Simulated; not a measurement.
# TaN/AlN/RuAl: conductance against the thickness of the layer, part 7 of 7

Wanted: T(E), the conductance and its decay constant for TaN/AlN/RuAl. The lower electrode is TaN rock salt(001), the upper one RuAl B2(001); the barrier is AlN zinc blende(001) (N and Al faces). In the first transport cell, after relaxation, the nearest pair of electrode and barrier is Ta–N at 2.21 Å, at a slant, at the lower face and Al–Al at 2.85 Å, at a slant, at the upper one. All share a net of side 3.118 Å, which strains the lower electrode by -0.2 %, the upper one by +3.9 % and the barrier by +0.2 %, against typed lattice constants near PBE's. The first steps treat the bulk electrodes alone.

PBE DFT, plane waves, PAW files (the session's first sound run).

So far, transmission at the Fermi level (a spin, zone mean): step 5 (the open system: T(E)) 5.0e-4; step 6 (conductance, atomic planes in the barrier 4, gap between the electrodes 7.05 Å) 0.0204; step 7 (conductance, atomic planes in the barrier 6, gap between the electrodes 9.25 Å) 0.00884; step 8 (conductance, 47 atoms) 0.00159.

**12. Conductance on a fine mesh, 57 atoms**

Level of this step: PBE DFT, plane waves, PAW files; ballistic transmission by layer matching between semi-infinite leads.

System of this step: TaN/AlN/RuAl. The cell holds 57 atoms: 21 N, 12 Ta, 17 Al and 7 Ru. Cell: a = 3.118 Å, b = 3.118 Å, c = 80.900 Å, α = 90.0°, β = 90.0°, γ = 90.0°. Regions: left electrode, 24 atoms (12 N and 12 Ta); barrier, 18 atoms (9 N and 9 Al); right electrode, 15 atoms (8 Al and 7 Ru). Vacuum lies along c.

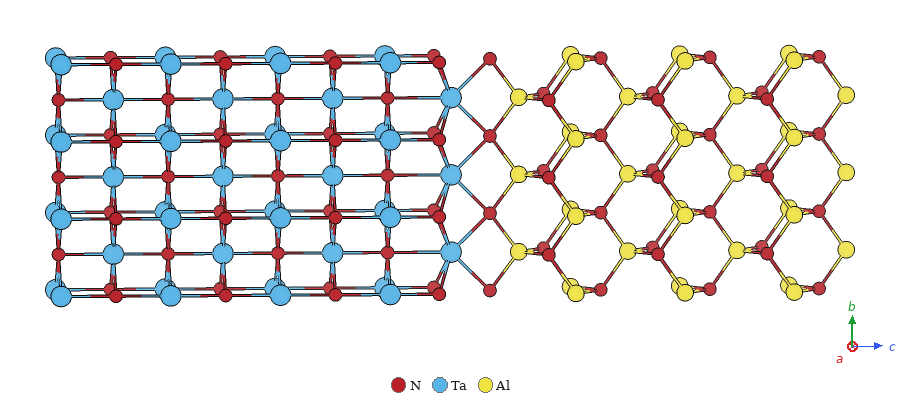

The cell of this step (nitrogen red, tantalum blue, aluminium yellow, ruthenium grey). Drawn is a stretch of 32 Å of the 67 Å that the atoms span along c, seen along the normal of the bc plane, with neighbouring cells across it.

Barrier layers are added or taken out in the middle, and the relaxed faces stay.

input.yaml

```yaml
crystal:
  lattice:
    - [3.118, 0.0, 0.0]
    - [0.0, 3.118, 0.0]
    - [0.0, 0.0, 80.8995315503]
  atoms:
    - { symbol: "N", position: [0.5, 0.5, 0.0865270771] }
    - { symbol: Ta, position: [0.0, 0.0, 0.0865270771] }
    - { symbol: "N", position: [0.0, 0.0, 0.1138558846] }
    - { symbol: Ta, position: [0.5, 0.5, 0.1138558846] }
    - { symbol: "N", position: [0.5, 0.5, 0.1411846921] }
    - { symbol: Ta, position: [0.0, 0.0, 0.1411846921] }
    - { symbol: "N", position: [0.0, 0.0, 0.1685134997] }
    - { symbol: Ta, position: [0.5, 0.5, 0.1685134997] }
    - { symbol: "N", position: [0.5, 0.5, 0.1958423072] }
    - { symbol: Ta, position: [0.0, 0.0, 0.1958423072] }
    - { symbol: "N", position: [0.0, 0.0, 0.2231711148] }
    - { symbol: Ta, position: [0.5, 0.5, 0.2231711148] }
    - { symbol: "N", position: [0.5, 0.5, 0.2504999223] }
    - { symbol: Ta, position: [0.0, 0.0, 0.2504999223] }
    - { symbol: "N", position: [0.0, 0.0, 0.2778287299] }
    - { symbol: Ta, position: [0.5, 0.5, 0.2778287299] }
    - { symbol: "N", position: [0.5, 0.5, 0.3051575374] }
    - { symbol: Ta, position: [0.0, 0.0, 0.3051575374] }
    - { symbol: "N", position: [0.0, 0.0, 0.332486345] }
    - { symbol: Ta, position: [0.5, 0.5, 0.332486345] }
    - { symbol: "N", position: [0.5, 0.5, 0.3598151525] }
    - { symbol: Ta, position: [0.0, 0.0, 0.3598151525] }
    - { symbol: "N", position: [0.0, 0.0, 0.3842035123] }
    - { symbol: Ta, position: [0.5, 0.5, 0.3914234903] }
    - { symbol: "N", position: [0.5, 0.0, 0.410807242] }
    - { symbol: Al, position: [0.5, 0.5, 0.4251299244] }
    - { symbol: "N", position: [0.0, 0.5, 0.4387958889] }
    - { symbol: Al, position: [0.0, 0.0, 0.4522755749] }
    - { symbol: "N", position: [0.5, 0.0, 0.4659563917] }
    - { symbol: Al, position: [0.5, 0.5, 0.4794716435] }
    - { symbol: "N", position: [0.0, 0.5, 0.4931524604] }
    - { symbol: Al, position: [0.0, 0.0, 0.5066677121] }
    - { symbol: "N", position: [0.5, 0.0, 0.520348529] }
    - { symbol: Al, position: [0.5, 0.5, 0.5338637807] }
    - { symbol: "N", position: [0.0, 0.5, 0.5475445976] }
    - { symbol: Al, position: [0.0, 0.0, 0.5610598493] }
    - { symbol: "N", position: [0.5, 0.0, 0.5747406662] }
    - { symbol: Al, position: [0.5, 0.5, 0.5882559179] }
    - { symbol: "N", position: [0.0, 0.5, 0.6019367348] }
    - { symbol: Al, position: [0.0, 0.0, 0.6154519866] }
    - { symbol: "N", position: [0.5, 0.0, 0.6290111895] }
    - { symbol: Al, position: [0.5, 0.5, 0.6431314125] }
    - { symbol: Al, position: [0.0, 0.0, 0.665369673] }
    - { symbol: Ru, position: [0.5, 0.5, 0.6795329843] }
    - { symbol: Al, position: [0.0, 0.0, 0.6975283642] }
    - { symbol: Ru, position: [0.5, 0.5, 0.7155237441] }
    - { symbol: Al, position: [0.0, 0.0, 0.733519124] }
    - { symbol: Ru, position: [0.5, 0.5, 0.7515145039] }
    - { symbol: Al, position: [0.0, 0.0, 0.7695098838] }
    - { symbol: Ru, position: [0.5, 0.5, 0.7875052637] }
    - { symbol: Al, position: [0.0, 0.0, 0.8055006436] }
    - { symbol: Ru, position: [0.5, 0.5, 0.8234960235] }
    - { symbol: Al, position: [0.0, 0.0, 0.8414914034] }
    - { symbol: Ru, position: [0.5, 0.5, 0.8594867833] }
    - { symbol: Al, position: [0.0, 0.0, 0.8774821632] }
    - { symbol: Ru, position: [0.5, 0.5, 0.8954775431] }
    - { symbol: Al, position: [0.0, 0.0, 0.9134729229] }
kpoints:
  mp_grid: { grid: [10, 10, 1] }
scf:
  occupations: { method: fermi_dirac, width: 0.1 }
  max_iter: 150
hamiltonian:
  xc: pbe
output:
  transmission:
    kmesh: [26, 26]
    e_range: [-0.26, 0.27]
    de: 0.0375
    leads: [[10, 12], [49, 51]]
```

The run is started by

```
$ dft run input.yaml --threads 4 --pin off --max-ram 12288MiB --backend cpu --events-out ev --progress --plain --runs-dir out
```

Numbers of over 12 decimals in the logs are rounded to 6 here.

The program printed:

```text
Engine: dft, aarch64-unknown-linux-gnu
Pseudopotentials: kind: paw
Pseudopotential: N, paw, valence charge 5, recommended cutoff 420 eV (normal), N.paw
Pseudopotential: Ta, paw, valence charge 13, recommended cutoff 420 eV (normal), Ta.paw
Pseudopotential: Al, paw, valence charge 3, recommended cutoff 420 eV (normal), Al.paw
Pseudopotential: Ru, paw, valence charge 16, recommended cutoff 420 eV (normal), Ru.paw
Functional definition: PBE
  parameter kappa = 0.804
  parameter beta = 0.066725
  exchange = pbe_x(kappa = kappa, mu = beta*pi^2/3)
  correlation = pbe_c(beta = beta)
Crystal: 57 atoms, lattice volume = 786.499 Å³
Basis set: ecut = 420 eV, 15519 PW (Γ)
Bands: 269, of which v1, the nominal top of the filled ones, is band 212 counted from 1 (211 counted from 0)
Symmetry: 4 space group operations
Space group: Pmm2 (ITA 25), of the structure as read, at distance tolerance 9.2e-5 Å
k-points: 36 of 100
Non-local potential: N, projectors of the file, l = 0: 2, l = 1: 2, l = 2: 1
Non-local potential: Ta, projectors of the file, l = 0: 3, l = 1: 2, l = 2: 2, l = 3: 1
Non-local potential: Al, projectors of the file, l = 0: 2, l = 1: 2, l = 2: 1
Non-local potential: Ru, projectors of the file, l = 0: 3, l = 1: 2, l = 2: 2, l = 3: 1
PAW form: soft (Blöchl's): semilocal exchange-correlation on the pseudo side does not see the compensation charge
PAW one-centre angular grid: N, 110 points (default); XC on 64 Gauss nodes
PAW one-centre angular grid: Ta, 590 points (default); XC on 64 Gauss nodes
PAW one-centre angular grid: Al, 110 points (default); XC on 64 Gauss nodes
PAW one-centre angular grid: Ru, 590 points (default); XC on 64 Gauss nodes
Initial density: superposition of atomic densities (neutral atoms: chi_scale 0, normalization atom), corrected by the library's trained network
Initial wavefunctions: pseudopotential atomic-orbital guess
Functional: x = pbe(κ = 0.804, μ = 0.219515), c = pbe(β = 0.066725)
SCF iter   1: F=—  HF=-177588.366928 eV  |F-HF|=—  |Δ(HF+E_count)|=         —  Δρ=6.26e-3  dr2=3.09e1  ethr=1.77e-3  ⟨swp⟩=8.8  Hψ=45753  notcnv=0  defer=195
preconditioner: auto → LDOS  [metal: Δε(μ)=0.003 eV  Ē_g=8.497 eV  σ=0.100 eV  W_gap=0.01  n_scr=210 (ndim 8)  ℏωp=21.8 eV  f_vac=0.133  D(μ)=22.25/eV (n_scr^D=166)  β→1.0]
SCF iter   2: F=—  HF=-177588.311963 eV  |F-HF|=—  |Δ(HF+E_count)|=   5.50e-2  Δρ=2.60e-3  dr2=7.96e-1  ethr=1.77e-3  ⟨swp⟩=3.1  Hψ=14523  notcnv=0  defer=269
SCF iter   3: F=—  HF=-177588.268099 eV  |F-HF|=—  |Δ(HF+E_count)|=   4.39e-2  Δρ=1.82e-3  dr2=2.58e-1  ethr=1.88e-4  ⟨swp⟩=2.7  Hψ=17545  notcnv=0  defer=275
SCF iter   4: F=—  HF=-177588.263667 eV  |F-HF|=—  |Δ(HF+E_count)|=   4.43e-3  Δρ=1.37e-3  dr2=6.14e-2  ethr=6.08e-5  ⟨swp⟩=2.1  Hψ=16850  notcnv=0  defer=275
SCF iter   5: F=—  HF=-177588.258130 eV  |F-HF|=—  |Δ(HF+E_count)|=   5.54e-3  Δρ=7.02e-4  dr2=2.45e-2  ethr=1.45e-5  ⟨swp⟩=2.8  Hψ=16528  notcnv=0  defer=269
Error: SIGTERM received: cancelled by the caller after 5 completed SCF iterations
```

It took 3 min on 4 threads of Arm Neoverse V2, shared host; peak memory 7.4 GiB.

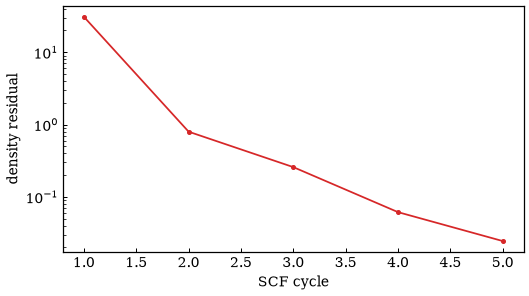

Residual by cycle in this run.

The run was cut off at its time limit.

After 5 cycles the residual stands at 0.024.

The program's message: “Error: SIGTERM received: cancelled by the caller after 5 completed SCF iterations”

**13. Decay with thickness**

This step: Fit of the logarithm of the conductance against the barrier's thickness, from PBE DFT, plane waves, PAW files.

No new run: the logarithm is fitted against the thickness.

This step gave:

```
decay constant of the conductance : 0.72 Å⁻¹
r.m.s. misfit of ln G             : 0.06
```

From the end points alone, β = ln(1.73e+13 / 7.42e+11) / 4.40 Å = 3.15 / 4.40 Å = 0.72 Å⁻¹. One end point carries an error estimate of 47 %; a factor of 1.5 on it would move β by 0.09 Å⁻¹.

**14. Results**

```
1/G at 7.05 Å gap : 0.0579 Ω um²
1/G at 11.4 Å gap : 1.35 Ω um²
decay constant β  : 0.72 Å⁻¹
```

In words: A fit of ln G against d gives β = 0.72 Å⁻¹, and step by step the slopes are 0.65 and 0.78 Å⁻¹. They agree within a fifth, so G falls as one exponential, by a factor of ten every 3.2 Å. At the Fermi level the layers of the barrier in the wide-window run (8 planes) hold from 0.0069 to 0.35 states an eV and atom. A semilocal functional narrows gaps, which tends to make the decay too slow. The program's largest error estimate on these conductances is 47 %, from the mesh across the current, in the run that gave 7.4e11 S/m². No spin-orbit coupling, phonons, disorder or image charges enter; the interfaces are ordered, one cell wide and lattice-matched by strain. Semilocal gaps are too small, which can bring a band edge of the barrier nearer to the Fermi level than it is.

[Logs are printed without paths, hosts, clocks, repeated set-up lines and the standing remarks that a program may print on its own settings, such as how far it seeks lower states.]

[Hosts, paths, dates, database ids (printed as entryN), source tags and the programs' standing remarks are cut or masked in the printed files.]
